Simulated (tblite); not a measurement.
Geometry relaxation, with input and output: B₂PH₅

B₂PH₅, computed with GFN2-xTB, R-SCC (tblite 0.8.0).

The geometry comes from this level: GFN2-xTB.

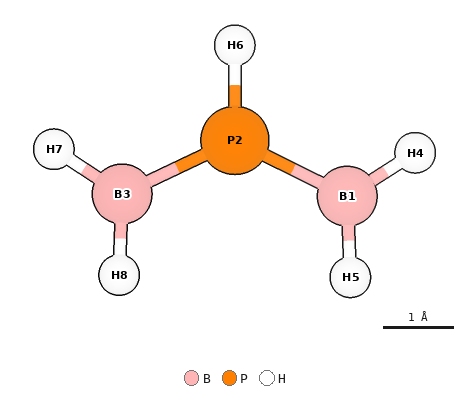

*The input geometry (ball-and-stick view, seen on its broad side; atoms are numbered from 1 in the order of the input).*

Input (script.py)
```python
"""GFN2-xTB geometry optimisation"""
import json
import numpy as np
from tblite.interface import Calculator
from rdkit import Chem
from scipy.optimize import minimize

mol = Chem.MolFromMolFile("molecule.sdf", removeHs=False, sanitize=False)
symbols = [a.GetSymbol() for a in mol.GetAtoms()]
numbers = np.array([a.GetAtomicNum() for a in mol.GetAtoms()])
positions = mol.GetConformer().GetPositions() / 0.52917721

calc = Calculator("GFN2-xTB", numbers, positions, charge=0, uhf=0)
calc.set("verbosity", 0)
last, frames, energies, grads = [None], [], [], []

def fun(x):
    calc.update(x.reshape(-1, 3))
    last[0] = calc.singlepoint(last[0])
    return float(last[0].get('energy')), last[0].get('gradient').ravel()

def show(x):
    e, g = fun(x)
    frames.append(x.reshape(-1, 3).tolist())
    energies.append(e)
    grads.append(g.reshape(-1, 3).tolist())
    print(f"{len(energies) - 1:4d} {e:16.9f} {np.abs(g).max():12.3e} {np.linalg.norm(g):12.3e}")

print("step      energy/Eh       max grad     grad norm")
show(positions.ravel())
opt = minimize(fun, positions.ravel(), jac=True, method="BFGS", callback=show, options={"gtol": 0.0001, "maxiter": 500})
print("converged:", opt.success, "-", opt.message)
fun(opt.x)
wfn = last[0]
final = opt.x.reshape(-1, 3)
print("final geometry (angstrom)")
for s, p in zip(symbols, final * 0.529177210903):
    print(f"{s:<2} {p[0]:12.6f} {p[1]:12.6f} {p[2]:12.6f}")
print(f"Energy: {wfn.get('energy') * 627.5095:.8f} kcal/mol")
eps = np.atleast_2d(wfn.get("orbital-energies")) * 27.211386
occ = np.atleast_2d(wfn.get("orbital-occupations"))
filled = occ.sum(axis=0) if eps.shape[0] == 1 else occ[0]
homo = np.nonzero(filled > 0.5)[0].max()
print("  MO   occupation   energy/eV")
for i in range(max(0, homo - 4), min(eps.shape[1], homo + 5)):
    print(f"{i + 1:4d} {filled[i]:10.4f} {eps[0, i]:12.4f}")
mu = wfn.get("dipole") * 2.541746
print(f"Dipole moment: {np.linalg.norm(mu):.4f} D, components " + " ".join(f"{c:.4f}" for c in mu))
q = wfn.get("charges")
print("Charges:", " ".join(f"{s}{i + 1}={c:+.4f}" for i, (s, c) in enumerate(zip(symbols, q))))
out = {k: np.asarray(wfn.get(k)).tolist() for k in ("energy", "gradient", "charges", "dipole", "orbital-energies", "orbital-occupations")}
out.update(symbols=symbols, positions=(positions * 0.529177210903).tolist(), final=final.tolist(), frames=frames, step_energies=energies, grads=grads, success=bool(opt.success))
json.dump(out, open("results.json", "w"))
```

File molecule.sdf
```

     RDKit          3D

  8  7  0  0  0  0  0  0  0  0999 V2000
   -1.2229    0.7551   -0.7732 B   0  0  0  0  0  0  0  0  0  0  0  0
   -0.0532    0.2441    0.4892 P   0  0  0  0  0  0  0  0  0  0  0  0
    1.2899   -0.9384    0.3461 B   0  0  0  0  0  0  0  0  0  0  0  0
   -2.0932    1.4931   -0.5235 H   0  0  0  0  0  0  0  0  0  0  0  0
   -1.0840    0.3310   -1.8553 H   0  0  0  0  0  0  0  0  0  0  0  0
   -0.2751    0.7490    1.7494 H   0  0  0  0  0  0  0  0  0  0  0  0
    1.9403   -1.2262    1.2732 H   0  0  0  0  0  0  0  0  0  0  0  0
    1.4983   -1.4078   -0.7059 H   0  0  0  0  0  0  0  0  0  0  0  0
  2  1  1  0
  3  2  1  0
  4  1  1  0
  5  1  1  0
  6  2  1  0
  7  3  1  0
  8  3  1  0
M  END
$$$$
```

Launched with:
```bash
python script.py
```

Log
```
step      energy/Eh       max grad     grad norm
   0     -7.512940046    1.334e-04    2.894e-04
   1     -7.512940109    7.037e-05    1.556e-04
converged: True - Optimization terminated successfully.
final geometry (angstrom)
B     -1.222829     0.755038    -0.773206
P     -0.053230     0.244103     0.489225
B      1.289902    -0.938404     0.346070
H     -2.093262     1.493165    -0.523477
H     -1.084000     0.331005    -1.855310
H     -0.275083     0.748982     1.749369
H      1.940293    -1.226184     1.273191
H      1.498310    -1.407805    -0.705863
Energy: -4714.44129120 kcal/mol
  MO   occupation   energy/eV
   4     2.0000     -12.4470
   5     2.0000     -11.7534
   6     2.0000     -11.4327
   7     2.0000     -11.0839
   8     2.0000      -9.9741
   9     0.0000      -7.3217
  10     0.0000      -5.3710
  11     0.0000      -3.3743
  12     0.0000      -1.3045
Dipole moment: 0.6760 D, components -0.1170 0.2372 0.6221
Charges: B1=+0.2093 P2=-0.1183 B3=+0.2093 H4=-0.0891 H5=-0.0886 H6=+0.0551 H7=-0.0891 H8=-0.0886
```

Trajectory as extended XYZ (Å, eV, eV/Å), 2 frames, from step=0 to step=1
```
8
Properties=species:S:1:pos:R:3:forces:R:3 step=0 energy=-204.43751
B    -1.2229    0.7551   -0.7732    0.0069  -0.0060  -0.0005
P    -0.0532    0.2441    0.4892   -0.0029   0.0003   0.0025
B     1.2899   -0.9384    0.3461    0.0002  -0.0004  -0.0029
H    -2.0932    1.4931   -0.5235   -0.0060   0.0063   0.0022
H    -1.0840    0.3310   -1.8553    0.0000   0.0005  -0.0010
H    -0.2751    0.7490    1.7494    0.0016  -0.0018  -0.0030
H     1.9403   -1.2262    1.2732   -0.0007   0.0016  -0.0009
H     1.4983   -1.4078   -0.7059    0.0010  -0.0005   0.0036
8
Properties=species:S:1:pos:R:3:forces:R:3 step=1 energy=-204.43751
B    -1.2228    0.7550   -0.7732    0.0025  -0.0025   0.0001
P    -0.0532    0.2441    0.4892   -0.0013  -0.0012   0.0017
B     1.2899   -0.9384    0.3461   -0.0004   0.0005  -0.0013
H    -2.0933    1.4932   -0.5235   -0.0029   0.0036   0.0013
H    -1.0840    0.3310   -1.8553    0.0002   0.0002  -0.0014
H    -0.2751    0.7490    1.7494    0.0013  -0.0013  -0.0018
H     1.9403   -1.2262    1.2732   -0.0007   0.0016  -0.0010
H     1.4983   -1.4078   -0.7059    0.0012  -0.0009   0.0024
```

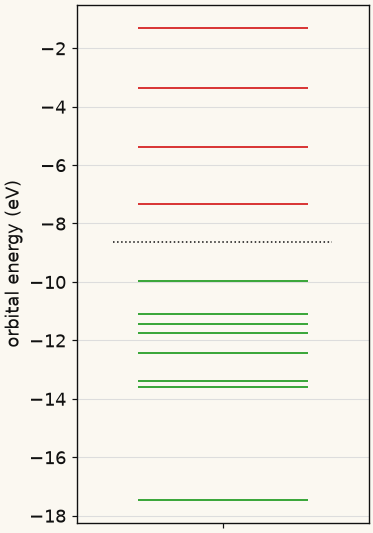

*Orbital energies near the frontier; the dotted line parts filled from empty levels, and levels within 0.02 eV of each other stand side by side.*

Highest filled −9.97 eV, lowest empty −7.32 eV, 2.65 eV apart.

Key numbers

| quantity | value |
| --- | --- |
| outcome | converged |
| total energy | −7.512940 hartree |
| basis functions | 22 |
| largest force | 0.005 eV/Å |
| HOMO | −9.97 eV |
| LUMO | −7.32 eV |
| dipole moment | 0.68 D |
| hardware | 1 thread of Arm Neoverse V2, 240 GiB of memory available, shared host |
| peak memory | 0.11 GiB |

The tblite run behind this (8 atoms in its input) took 0.48 s of wall time on one thread of Arm Neoverse V2. The machine was shared with other jobs.
